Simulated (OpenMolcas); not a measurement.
## Run report: C2H4O, single-point calculation (part 1 of 2)

C2H4O, SMILES CC=O, computed with CASPT2/ANO-XS-VDZ, DKH2 (OpenMolcas 26.06).

The geometry comes from this level: PBE0-D4/def2-TZVP.

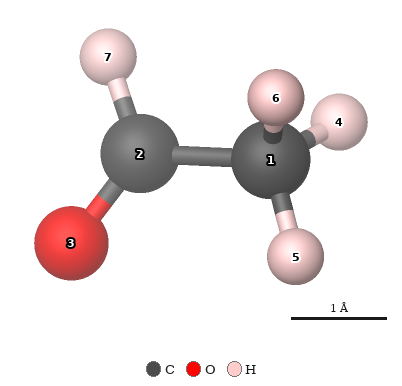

**Figure 1.** The structure (ball-and-stick view, seen at a tilt; atoms are numbered from 1 in the order of the input).

## The input
```
* C2H4O CASPT2
>>> EXPORT MOLCAS_PRINT=2
&gateway
coord
geom.xyz
basis
ANO-XS-VDZ
group
NoSym
&seward
relativistic
R02E00
&rasscf
fileorb
$CurrDir/step2.RasOrb
spin
1
nactel
4 0 0
inactive
10
ras2
4
orblisting
Few
&caspt2
ipea
0
sig1
0.2
```

## File geom.xyz
```
7

C     -0.499870     0.318980    -0.256180
C      0.667960    -0.423170     0.307880
O      1.559240    -0.892950    -0.343730
H     -1.426940    -0.181110     0.041630
H     -0.436060     0.378160    -1.341720
H     -0.535360     1.324010     0.176110
H      0.671030    -0.523920     1.416030
```

Hardware: 1 thread of Arm Neoverse V2, 24 GiB of memory available, shared host.

Launch command:
```bash
export MOLCAS_MEM=1860
pymolcas step15.inp > step15.log
```

## What the program printed
```
--- Start Module: gateway ---

                                              &GATEWAY

                       available to each process: 1.9 GB of memory, 1 thread

++    Symmetry information:
      ---------------------

                    Character Table for C1

                             E
                    a        1  x, y, xy, Rz, z, xz, Ry, yz, Rx, I
--

++    Basis set information:
      ----------------------

      Basis set label: C.ANO-XS...3S2P.

      Electronic valence basis set:
      ------------------
      Associated Effective Charge   6.000000 au
      Associated Actual Charge      6.000000 au
      Nuclear Model: Finite nucleus - Gaussian distribution
        Gaussian exponent, Xi/bohr**(-2):  6.80775E+08

      Shell  nPrim  nBasis  Cartesian Spherical Contaminant
         s       8       3        X
         p       4       2        X

      Basis set label: O.ANO-XS...3S2P.

      Electronic valence basis set:
      ------------------
      Associated Effective Charge   8.000000 au
      Associated Actual Charge      8.000000 au
      Nuclear Model: Finite nucleus - Gaussian distribution
        Gaussian exponent, Xi/bohr**(-2):  5.86314E+08

      Shell  nPrim  nBasis  Cartesian Spherical Contaminant
         s       8       3        X
         p       4       2        X

      Basis set label: H.ANO-XS...2S.

      Electronic valence basis set:
      ------------------
      Associated Effective Charge   1.000000 au
      Associated Actual Charge      1.000000 au
      Nuclear Model: Finite nucleus - Gaussian distribution
        Gaussian exponent, Xi/bohr**(-2):  2.12482E+09

      Shell  nPrim  nBasis  Cartesian Spherical Contaminant
         s       4       2        X
--

++    Molecular structure info:
      -------------------------

                    ************************************************
                    **** Cartesian Coordinates / bohr, angstrom ****
                    ************************************************

     Center  Label                x              y              z                     x              y              z
        1      C1              -0.944617       0.602785      -0.484110             -0.499870       0.318980      -0.256180
        2      C2               1.262261      -0.799675       0.581809              0.667960      -0.423170       0.307880
        3      O3               2.946537      -1.687431      -0.649556              1.559240      -0.892950      -0.343730
        4      H4              -2.696526      -0.342248       0.078669             -1.426940      -0.181110       0.041630
        5      H5              -0.824034       0.714619      -2.535483             -0.436060       0.378160      -1.341720
        6      H6              -1.011684       2.502016       0.332800             -0.535360       1.324010       0.176110
        7      H7               1.268063      -0.990065       2.675909              0.671030      -0.523920       1.416030

                    ***************************************
                    *    InterNuclear Distances / bohr    *
                    ***************************************

               1 C1            2 C2            3 O3            4 H4            5 H5            6 H6
    1 C1       0.000000
    2 C2       2.823720        0.000000
    3 O3       4.518135        2.267411        0.000000
    4 H4       2.068572        4.016763        5.846707        0.000000
    5 H5       2.057955        4.045149        4.852192        3.384817        0.000000
    6 H6       2.068555        4.016715        5.846708        3.315587        3.384826        0.000000
    7 H7       4.173589        2.102745        3.789763        4.783648        5.868682        4.783518

               7 H7
    7 H7       0.000000

                    *******************************************
                    *    InterNuclear Distances / angstrom    *
                    *******************************************

               1 C1            2 C2            3 O3            4 H4            5 H5            6 H6
    1 C1       0.000000
    2 C2       1.494248        0.000000
    3 O3       2.390894        1.199862        0.000000
    4 H4       1.094641        2.125579        3.093944        0.000000
    5 H5       1.089023        2.140600        2.567670        1.791168        0.000000
    6 H6       1.094632        2.125554        3.093945        1.754533        1.791173        0.000000
    7 H7       2.208568        1.112725        2.005456        2.531397        3.105573        2.531328

               7 H7
    7 H7       0.000000

                    **************************************
                    *    Valence Bond Angles / degree    *
                    **************************************
                          Atom centers                 Phi
                      2 C2       1 C1       4 H4       109.41
                      2 C2       1 C1       5 H5       110.95
                      2 C2       1 C1       6 H6       109.41
                      4 H4       1 C1       5 H5       110.22
                      4 H4       1 C1       6 H6       106.53
                      5 H5       1 C1       6 H6       110.22
                      1 C1       2 C2       3 O3       124.75
                      1 C1       2 C2       7 H7       115.03
                      3 O3       2 C2       7 H7       120.22

           ***************************************************************
           *              Valence Dihedral Angles / degree               *
           ***************************************************************
                    Atom centers                       Phi1     Phi2     Theta
           4 H4       1 C1       2 C2       7 H7        109.41   115.03   -58.18
           5 H5       1 C1       2 C2       7 H7        110.95   115.03   180.00
           6 H6       1 C1       2 C2       7 H7        109.41   115.03    58.18
           3 O3       2 C2       1 C1       4 H4        124.75   109.41   121.82
           3 O3       2 C2       1 C1       5 H5        124.75   110.95    -0.00
           3 O3       2 C2       1 C1       6 H6        124.75   109.41  -121.82
--

            Nuclear Potential Energy             69.99818405 au

--- Stop Module: gateway /rc=_RC_ALL_IS_WELL_ ---

--- Start Module: seward ---

                                              &SEWARD

                       available to each process: 1.9 GB of memory, 1 thread

               SEWARD will generate:
                  Multipole Moment integrals up to order  2
                  Kinetic Energy integrals
                  Nuclear Attraction integrals (finite nuclei - Gaussian type)
                  One-Electron Hamiltonian integrals
                  Velocity integrals
                  Relativistic Douglas-Kroll-Hess integrals:
                    - Parametrization         : EXP
                    - DKH order of Hamiltonian: 2
                    - DKH order of Properties : 0
                         - multipole moment operators
                         - electric potential operators
                         - contact operators
                  Orbital angular momentum around (  1.0823  -0.6236  -0.1967 )
                  Velocity quadrupole around (  1.0823  -0.6236  -0.1967 )
                  Two-Electron Repulsion integrals

                   Integrals are discarded if absolute value <: 1.00E-14
                   Integral cutoff threshold is set to       <: 1.00E-16

            Nuclear Potential Energy             69.99818405 au

      Basis set specifications :
      Symmetry species         a
      Basis functions           35

--- Stop Module: seward /rc=_RC_ALL_IS_WELL_ ---

--- Start Module: rasscf ---

                                              &RASSCF

                       available to each process: 1.9 GB of memory, 1 thread

      Header of the ONEINT file:
      --------------------------

      OrdInt status: non-squared

      Cartesian coordinates in angstrom:
      -----------------------------------------------------
      No.  Label        X            Y            Z
      -----------------------------------------------------
       1   C1        -0.49987000   0.31898000  -0.25618000
       2   C2         0.66796000  -0.42317000   0.30788000
       3   O3         1.55924000  -0.89295000  -0.34373000
       4   H4        -1.42694000  -0.18111000   0.04163000
       5   H5        -0.43606000   0.37816000  -1.34172000
       6   H6        -0.53536000   1.32401000   0.17611000
       7   H7         0.67103000  -0.52392000   1.41603000
      -----------------------------------------------------
      Nuclear repulsion energy =   69.99818405

++    Wave function specifications:
      -----------------------------

      Number of closed shell electrons          20
      Number of electrons in active shells       4
      Max number of holes in RAS1 space          0
      Max nr of electrons in RAS3 space          0
      Number of inactive orbitals               10
      Number of active orbitals                  4
      Number of secondary orbitals              21
      Spin quantum number                      0.0
      State symmetry                             1
--

++    Orbital specifications:
      -----------------------

      Symmetry species                           1
                                                 a
      Frozen orbitals                            0
      Inactive orbitals                         10
      Active orbitals                            4
      RAS1 orbitals                              0
      RAS2 orbitals                              4
      RAS3 orbitals                              0
      Secondary orbitals                        21
      Deleted orbitals                           0
      Number of basis functions                 35
--

++    CI expansion specifications:
      ----------------------------

      Number of CSFs                            20
      Number of spin combinations               21
      Number of determinants                    36
      Number of root(s) required                 1
      Root chosen for geometry opt.              1
      CI root used                               1

      highest root included in the CI            1
      max. size of the explicit Hamiltonian     20
--

++    Optimization specifications:
      ----------------------------

      RASSCF algorithm: Conventional
      Maximum number of macro iterations       200
      Maximum number of SX iterations          100
      Threshold for RASSCF energy            1.000E-08
      Threshold for max MO rotation          1.000E-01
      Threshold for max BLB element          1.000E-04
      Level shift parameter                  5.000E-01
      Make Quasi-Newton update
--

      The MO-coefficients are taken from the file:
      step2.RasOrb
      Title: RASSCF average (pseudo-natural) orbitals

      Total molecular charge    0.00

      ************************************************************************************************************************
      *                                            Wave function control section                                             *
      ************************************************************************************************************************

                                         RASSCF iterations: Energy and convergence statistics
                                         ----------------------------------------------------

          iter iter root      energy       change     param      element    value   shift minimum  type update hh:mm:ss
 Nr of preliminary CI iterations:   1
        1   1    4    1  -152.99771972    0.00E+00   2.31E-05    4  14 1 -5.38E-06   0.00   0.00    SX    NO    0:00:00
        2   1    4    1  -152.99771972   -3.62E-10   1.82E-05   10  14 1  2.15E-06   0.00   0.00    SX    NO    0:00:00
        3   1    4    1  -152.99771972   -1.71E-10   1.46E-05   10  14 1  1.62E-06   0.00   0.00    SX    NO    0:00:00
        4   1    3    1  -152.99771972   -1.10E-10   1.28E-05   10  14 1  1.25E-06   0.00   0.00    SX    NO    0:00:00
      Convergence after  4 iterations
        5   1    3    1  -152.99771972   -7.51E-11   1.28E-05   10  14 1  1.04E-06   0.00   0.00    SX    NO    0:00:00

      ************************************************************************************************************************
                                                      Wave function printout:
                       occupation of active orbitals, and spin coupling of open shells (u,d: Spin up or down)
      ************************************************************************************************************************

      Note: transformation to natural orbitals
      has been made, which may change the order of the CSFs.

      printout of CI-coefficients larger than  0.05 for root  1
      energy=    -152.997720
      conf/sym  1111     Coeff  Weight
             1  2200  -0.97690 0.95434
             8  2002   0.06353 0.00404
            10  udud   0.08100 0.00656
            12  0220   0.17080 0.02917
            15  uudd  -0.07105 0.00505

      Natural orbitals and occupation numbers for root  1
      sym 1:   1.928671   1.979060   0.071277   0.020992

      ************************************************************************************************************************
      *                                                    Final results                                                     *
      ************************************************************************************************************************

++    Final optimization conditions:
      ------------------------------

      Average CI energy                            -152.99771972
      RASSCF energy for state  1                   -152.99771972
      Super-CI energy                                -0.00000000
      RASSCF energy change                           -0.00000000
      Max change in MO coefficients              -1.516E-05
      Max non-diagonal density matrix element     1.282E-05
      Maximum BLB matrix element                  1.040E-06
      (orbital pair  10,  14 in symmetry   1)
      Norm of electronic gradient            2.114E-06
--

      Final state energy(ies):
      ------------------------

::    RASSCF root number  1 Total energy:   -152.99771972

++    Molecular orbitals:
      -------------------

      Pseudonatural active orbitals and approximate occupation numbers

      Molecular orbitals for symmetry species 1: a
```

Time and hardware: the OpenMolcas run behind this (7 atoms in its input) needed 1.8 s of wall time on one thread of Arm Neoverse V2. The machine was shared with other jobs.
